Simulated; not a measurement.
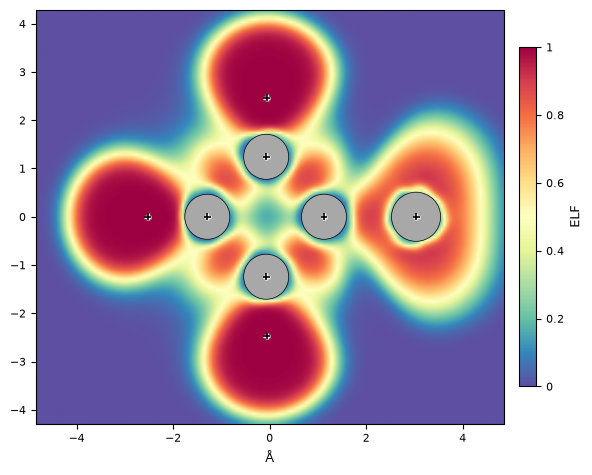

The ELF on a plane through atoms (crosses mark nuclei in the plane; grey discs cover the cores).

Level of theory: RKS PBE0-D4/def2-TZVPD.

Candidates:
A. CCl$_{2}$O$_{3}$Zn···Cl···Cl (charge −4)
B. B$_{6}$ClH$_{5}$ (charge −2)
C. AlCl$_{6}$ (charge −3)

Which system is this?

Candidate B: B$_{6}$ClH$_{5}$ on the plane of atoms B2, B4 and B6, which holds B, Cl and H. B–B (1.73 Å): the ELF peaks at about 0.80 between the atoms, as expected for a covalent bond. B–Cl (1.91 Å): the ELF peaks at about 0.90 between the atoms: a shared but strongly polarised pair.

Timing: 3 timed runs behind this (PBE0-D4/def2-TZVPD single point; inputs of 7 to 12 atoms) took 13 to 44 s of wall time each, on 4 threads of Intel Xeon at 2.5 GHz. The hosts were shared, and the program was a development build.
